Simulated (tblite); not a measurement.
Run report: C$_{5}$H$_{13}$NOSi, geometry relaxation (part 1 of 3)

- system: C$_{5}$H$_{13}$NOSi
- method: GFN2-xTB geometry optimisation, gas phase (tblite 0.8.0)

It belongs to a series of runs on one base structure; here: H on C replaced by CH2NH2.

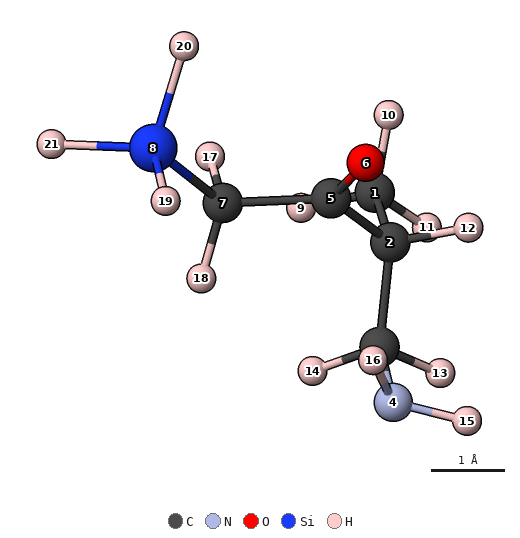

The starting structure (ball-and-stick view, seen at a tilt; atoms are numbered from 1 in the order of the input).

Input:
```
{"job": {"kind": "relax", "xc": "GFN2-xTB", "basis": "xTB"}, "charge": 0, "multiplicity": 1}
C     -1.155200    -1.775500     0.328900
C     -1.060100    -0.283000     0.500500
C     -1.704700     0.385300    -0.637000
N     -1.660600     1.855800    -0.563100
C      0.337400     0.158000     0.802600
O      0.646100     0.750200     1.817400
C      1.355500    -0.161500    -0.274200
Si     3.066500     0.423900     0.154000
H     -0.646400    -2.090900    -0.606400
H     -0.755900    -2.291800     1.210400
H     -2.251900    -1.998200     0.189500
H     -1.668500    -0.044500     1.428700
H     -2.819000     0.138200    -0.602800
H     -1.364200     0.073000    -1.630000
H     -2.546400     2.152600    -0.073800
H     -0.800900     2.170000    -0.030200
H      1.396800    -1.279200    -0.293200
H      1.011100     0.254100    -1.235900
H      3.142900     1.876700     0.240700
H      3.487400    -0.176100     1.446700
H      3.981300    -0.120100    -0.863700
```

The first line tells a small driver script what to run in tblite; the rest is the geometry in Å.

Hardware: 1 CPU thread, shared host.

Launched with:
```bash
OMP_NUM_THREADS=1 python <driver script> task.json out
```

Output:
```
step      E/eV     max force
  0    -707.79621    2.898
  1    -708.08676    0.815
  2    -708.13677    0.846
  3    -708.17596    0.668
  4    -708.21555    0.408
  5    -708.24310    0.281
  6    -708.25367    0.283
  7    -708.26911    0.290
  8    -708.27883    0.235
  9    -708.28858    0.213
 10    -708.29631    0.198
 11    -708.30305    0.187
 12    -708.30805    0.201
 13    -708.31204    0.197
 14    -708.31601    0.178
 15    -708.32113    0.213
 16    -708.32742    0.238
 17    -708.33351    0.228
 18    -708.33833    0.198
 19    -708.34241    0.169
 20    -708.34723    0.198
 21    -708.35277    0.224
 22    -708.35759    0.150
 23    -708.36114    0.132
 24    -708.36400    0.118
 25    -708.36671    0.135
 26    -708.36894    0.115
 27    -708.37047    0.095
 28    -708.37156    0.074
 29    -708.37255    0.081
 30    -708.37334    0.073
 31    -708.37429    0.059
 32    -708.37507    0.061
 33    -708.37590    0.075
 34    -708.37675    0.063
 35    -708.37739    0.052
 36    -708.37785    0.053
 37    -708.37830    0.048
 38    -708.37883    0.066
 39    -708.37935    0.058
 40    -708.37973    0.036
 41    -708.38000    0.034
 42    -708.38025    0.041
 43    -708.38051    0.045
 44    -708.38081    0.040
 45    -708.38112    0.043
 46    -708.38142    0.044
 47    -708.38164    0.033
 48    -708.38180    0.032
 49    -708.38193    0.024
 50    -708.38208    0.031
 51    -708.38224    0.033
 52    -708.38241    0.028
 53    -708.38259    0.037
 54    -708.38282    0.060
 55    -708.38311    0.064
 56    -708.38338    0.039
 57    -708.38357    0.030
 58    -708.38372    0.028
 59    -708.38390    0.050
 60    -708.38415    0.057
 61    -708.38439    0.038
 62    -708.38457    0.028
 63    -708.38469    0.023
 64    -708.38480    0.029
 65    -708.38493    0.025
 66    -708.38506    0.027
 67    -708.38520    0.037
 68    -708.38539    0.042
 69    -708.38569    0.049
 70    -708.38612    0.047
 71    -708.38660    0.044
 72    -708.38706    0.050
 73    -708.38750    0.046
 74    -708.38794    0.043
 75    -708.38840    0.049
 76    -708.38890    0.047
 77    -708.38940    0.060
 78    -708.38986    0.051
 79    -708.39017    0.091
 80    -708.39056    0.054
 81    -708.39091    0.044
 82    -708.39141    0.047
 83    -708.39180    0.052
 84    -708.39216    0.047
 85    -708.39246    0.042
 86    -708.39279    0.046
 87    -708.39316    0.046
 88    -708.39355    0.049
 89    -708.39388    0.057
 90    -708.39426    0.049
 91    -708.39481    0.074
 92    -708.39558    0.078
 93    -708.39624    0.060
 94    -708.39683    0.107
 95    -708.39722    0.062
 96    -708.39810    0.068
 97    -708.39915    0.083
 98    -708.40045    0.091
 99    -708.40139    0.093
100    -708.40209    0.079
101    -708.40280    0.064
102    -708.40363    0.113
103    -708.40483    0.082
104    -708.40624    0.089
105    -708.40765    0.083
106    -708.40856    0.081
107    -708.40928    0.061
108    -708.40963    0.071
109    -708.40999    0.048
110    -708.41034    0.025
111    -708.41059    0.031
112    -708.41080    0.026
113    -708.41096    0.029
114    -708.41116    0.040
115    -708.41143    0.039
116    -708.41170    0.037
117    -708.41197    0.034
118    -708.41223    0.035
119    -708.41249    0.038
120    -708.41276    0.043
121    -708.41310    0.055
122    -708.41357    0.055
123    -708.41410    0.050
124    -708.41459    0.059
125    -708.41504    0.055
126    -708.41557    0.054
127    -708.41631    0.055
128    -708.41708    0.068
129    -708.41765    0.069
130    -708.41797    0.043
131    -708.41829    0.037
132    -708.41849    0.030
133    -708.41860    0.022
134    -708.41867    0.017
135    -708.41872    0.013
136    -708.41876    0.015
137    -708.41881    0.014
138    -708.41885    0.016
139    -708.41890    0.017
140    -708.41896    0.018
141    -708.41904    0.019
142    -708.41912    0.023
143    -708.41922    0.025
144    -708.41933    0.024
145    -708.41946    0.023
146    -708.41960    0.026
147    -708.41974    0.023
148    -708.41982    0.017
149    -708.41987    0.011
150    -708.41989    0.013
151    -708.41991    0.014
152    -708.41993    0.011
153    -708.41995    0.008
```

Trajectory as extended XYZ (Å, eV, eV/Å), 23 of the 154 frames kept, from step=0 to step=153:
```
21
Properties=species:S:1:pos:R:3:forces:R:3 step=0 energy=-707.79621
C    -1.1552   -1.7755    0.3289   -0.7660  -0.9270  -0.6440
C    -1.0601   -0.2830    0.5005   -0.4140  -0.5120   2.4580
C    -1.7047    0.3853   -0.6370   -2.2490   1.4260  -1.1440
N    -1.6606    1.8558   -0.5631   -0.1840   0.4310   0.9010
C     0.3374    0.1580    0.8026    1.0820   0.5630  -0.2910
O     0.6461    0.7502    1.8174   -0.2030  -0.3470  -0.4340
C     1.3555   -0.1615   -0.2742   -0.8790  -0.7520   0.1310
Si    3.0665    0.4239    0.1540    1.1880   0.1280   0.7940
H    -0.6464   -2.0909   -0.6064   -0.2220   0.0110   0.7110
H    -0.7559   -2.2918    1.2104   -0.1850  -0.0440  -0.4520
H    -2.2519   -1.9982    0.1895    1.1070  -0.1690   0.2980
H    -1.6685   -0.0445    1.4287    0.5050   0.0100  -0.6270
H    -2.8190    0.1382   -0.6028    1.1530  -0.0340  -0.2580
H    -1.3642    0.0730   -1.6300    0.3530  -0.0390   0.1490
H    -2.5464    2.1526   -0.0738    1.6500   0.0190  -0.3940
H    -0.8009    2.1700   -0.0302   -1.4870  -0.3490  -0.6510
H     1.3968   -1.2792   -0.2932   -0.1810   0.7790  -0.4570
H     1.0111    0.2541   -1.2359    0.0070  -0.5140   0.3240
H     3.1429    1.8767    0.2407   -0.0290   0.0410  -0.0780
H     3.4874   -0.1761    1.4467   -0.1520   0.1610  -0.3220
H     3.9813   -0.1201   -0.8637   -0.0930   0.1190  -0.0140
21
Properties=species:S:1:pos:R:3:forces:R:3 step=7 energy=-708.26911
C    -1.1819   -1.7985    0.3300   -0.0260  -0.1580   0.0280
C    -1.0884   -0.2872    0.5502   -0.0740  -0.1950  -0.0150
C    -1.7587    0.4277   -0.6404   -0.0200   0.1940  -0.0030
N    -1.7009    1.8849   -0.5858    0.0020  -0.0940   0.2740
C     0.3521    0.1591    0.7817   -0.0400   0.0230   0.0850
O     0.6586    0.7575    1.7900    0.0010   0.0050  -0.1290
C     1.3609   -0.1805   -0.2624   -0.0670  -0.0930  -0.0900
Si    3.1089    0.4337    0.1958   -0.0590  -0.0780   0.0890
H    -0.6488   -2.1063   -0.5704   -0.0920   0.0800   0.0620
H    -0.7706   -2.3482    1.1756    0.0080   0.0620   0.0010
H    -2.2285   -2.0853    0.2165    0.0900   0.0140   0.0200
H    -1.6478   -0.0260    1.4564    0.0190   0.0030   0.0530
H    -2.8099    0.1225   -0.6678    0.0620   0.0100  -0.0830
H    -1.3010    0.0974   -1.5813    0.0870   0.0790   0.0740
H    -2.4764    2.2478   -0.0395   -0.0290  -0.0320  -0.0470
H    -0.8668    2.1658   -0.0754    0.0750   0.0620  -0.2320
H     1.3695   -1.2630   -0.3721    0.0630  -0.1340   0.0090
H     1.0084    0.1930   -1.2225    0.0370   0.1280  -0.0740
H     3.1430    1.8935    0.2287   -0.0090  -0.0410   0.0040
H     3.4920   -0.1777    1.4713   -0.0150   0.0840  -0.0810
H     3.9775   -0.0932   -0.8696   -0.0100   0.0830   0.0530
21
Properties=species:S:1:pos:R:3:forces:R:3 step=14 energy=-708.31601
C    -1.1960   -1.8187    0.3480   -0.0230  -0.0610  -0.0230
C    -1.1088   -0.3106    0.5717    0.0330  -0.0160  -0.0060
C    -1.7503    0.4395   -0.6173   -0.0120   0.0980  -0.1150
N    -1.7197    1.8856   -0.5554   -0.0090   0.0710  -0.0260
C     0.3351    0.1312    0.7593    0.0770   0.0610   0.0990
O     0.6623    0.7751    1.7316    0.0130   0.0850   0.0640
C     1.3475   -0.2170   -0.2814   -0.0160  -0.0410  -0.0520
Si    3.0765    0.4243    0.2109    0.0090  -0.0070   0.0270
H    -0.6712   -2.0995   -0.5617   -0.0150  -0.0200  -0.0180
H    -0.7611   -2.3619    1.1846    0.0090   0.0280   0.0060
H    -2.2323   -2.1302    0.2399   -0.0430   0.0440   0.0490
H    -1.6442   -0.0375    1.4890   -0.0140  -0.0280   0.0000
H    -2.7909    0.1263   -0.7253   -0.0170  -0.0370   0.0440
H    -1.2316    0.1508   -1.5359    0.0850  -0.0690  -0.0610
H    -2.4728    2.2711    0.0016    0.0620  -0.1110   0.1250
H    -0.8412    2.2107   -0.1680   -0.0020   0.0420  -0.0250
H     1.3730   -1.2971   -0.4116   -0.0200  -0.0650  -0.0500
H     1.0267    0.2028   -1.2338   -0.0160  -0.0110  -0.0850
H     3.1265    1.8785    0.2309   -0.0910   0.0870   0.0280
H     3.4899   -0.1573    1.4806   -0.0350  -0.0230   0.0510
H     3.9737   -0.0491   -0.8487    0.0240  -0.0290  -0.0310
21
Properties=species:S:1:pos:R:3:forces:R:3 step=21 energy=-708.35277
C    -1.2099   -1.8218    0.3542    0.0110   0.0030   0.0020
C    -1.0977   -0.3155    0.5690    0.1070   0.0510   0.0950
C    -1.7087    0.4535   -0.6310   -0.0400  -0.0990   0.0510
N    -1.7358    1.8929   -0.5371   -0.0070   0.0340  -0.0430
C     0.3436    0.1310    0.7517    0.1010  -0.0650  -0.1890
O     0.6835    0.8281    1.6830   -0.0410  -0.0470  -0.0410
C     1.3415   -0.2511   -0.3022    0.0360   0.0140   0.0020
Si    3.0552    0.4242    0.2244   -0.1160   0.0000  -0.0530
H    -0.7222   -2.1222   -0.5665    0.0110  -0.0410  -0.0870
H    -0.7521   -2.3508    1.1846    0.0480  -0.0620   0.0430
H    -2.2532   -2.1188    0.2974   -0.0670   0.0270  -0.0030
H    -1.6457   -0.0601    1.4826   -0.0080   0.1360   0.0090
H    -2.7410    0.1211   -0.7552   -0.0480  -0.0550  -0.0630
H    -1.1517    0.1694   -1.5291   -0.0340   0.0880  -0.0530
H    -2.4144    2.1974    0.1506    0.0630   0.0040   0.0770
H    -0.8321    2.2762   -0.2803   -0.0080  -0.0570  -0.0030
H     1.3502   -1.3324   -0.4650   -0.0050   0.1310   0.1070
H     1.0327    0.1858   -1.2571    0.0110  -0.0160   0.1010
H     3.0270    1.8847    0.2582   -0.0180  -0.0420  -0.0060
H     3.4455   -0.1492    1.5055   -0.0110  -0.0240   0.0250
H     3.9764   -0.0256   -0.8288    0.0150   0.0200   0.0300
21
Properties=species:S:1:pos:R:3:forces:R:3 step=28 energy=-708.37156
C    -1.2129   -1.8252    0.3600   -0.0180   0.0710   0.0090
C    -1.0831   -0.3148    0.5623    0.0120   0.0510  -0.0130
C    -1.7030    0.4482   -0.6403   -0.0090  -0.0260   0.0080
N    -1.7544    1.8870   -0.5204    0.0380  -0.0070   0.0190
C     0.3559    0.1316    0.7304   -0.0060   0.0100  -0.0470
O     0.6961    0.8432    1.6514   -0.0280  -0.0280   0.0080
C     1.3472   -0.2586   -0.3148   -0.0060  -0.0070   0.0100
Si    3.0412    0.4258    0.2330   -0.0220   0.0130  -0.0110
H    -0.7586   -2.1400   -0.5775   -0.0160   0.0370   0.0280
H    -0.7399   -2.3643    1.1794   -0.0200   0.0220  -0.0270
H    -2.2665   -2.0938    0.3292   -0.0020  -0.0370   0.0240
H    -1.6241   -0.0179    1.4705    0.0030  -0.0440  -0.0160
H    -2.7270    0.0919   -0.7852   -0.0020   0.0050   0.0120
H    -1.1352    0.2061   -1.5431   -0.0260   0.0050  -0.0250
H    -2.3517    2.1599    0.2514   -0.0160   0.0040   0.0410
H    -0.8332    2.2754   -0.3399   -0.0230  -0.0450  -0.0250
H     1.3434   -1.3387   -0.4535    0.0300   0.0120  -0.0160
H     1.0343    0.1798   -1.2645    0.0370  -0.0580  -0.0070
H     2.9675    1.8815    0.2687    0.0340   0.0170  -0.0040
H     3.4110   -0.1537    1.5174    0.0030  -0.0130   0.0210
H     3.9842   -0.0065   -0.8057    0.0360   0.0190   0.0110
21
Properties=species:S:1:pos:R:3:forces:R:3 step=35 energy=-708.37739
C    -1.2223   -1.8170    0.3611    0.0120   0.0120  -0.0010
C    -1.0853   -0.3086    0.5522   -0.0210   0.0060  -0.0210
C    -1.7147    0.4471   -0.6472   -0.0060  -0.0120   0.0150
N    -1.7656    1.8843   -0.5092    0.0050  -0.0010   0.0040
C     0.3562    0.1321    0.7152   -0.0300  -0.0130   0.0100
O     0.6918    0.8336    1.6459    0.0360  -0.0070  -0.0300
C     1.3561   -0.2615   -0.3214   -0.0290  -0.0100   0.0050
Si    3.0416    0.4323    0.2390    0.0170   0.0170   0.0020
H    -0.7764   -2.1244   -0.5817   -0.0280  -0.0430   0.0050
H    -0.7381   -2.3514    1.1759    0.0150  -0.0060  -0.0150
H    -2.2751   -2.0926    0.3505    0.0220   0.0020  -0.0140
H    -1.6197   -0.0118    1.4646    0.0090   0.0050  -0.0300
H    -2.7365    0.0822   -0.7851   -0.0170   0.0360   0.0080
H    -1.1542    0.2195   -1.5595   -0.0220  -0.0190   0.0300
H    -2.3270    2.1440    0.2952    0.0150   0.0060  -0.0060
H    -0.8327    2.2570   -0.3617   -0.0300   0.0340  -0.0020
H     1.3619   -1.3429   -0.4468    0.0220  -0.0260   0.0210
H     1.0537    0.1513   -1.2844   -0.0030   0.0040  -0.0140
H     2.9732    1.8886    0.2694    0.0080   0.0120   0.0140
H     3.3991   -0.1576    1.5225    0.0030   0.0050   0.0220
H     4.0051    0.0128   -0.7856    0.0220  -0.0020  -0.0040
```

Cost: the GFN2-xTB geometry optimisation behind this (21 atoms in its input) took 3.4 s of wall time on one thread of Intel Xeon at 2.5 GHz, with a peak memory of 0.18 GiB. The machine was shared, so the time is rough.
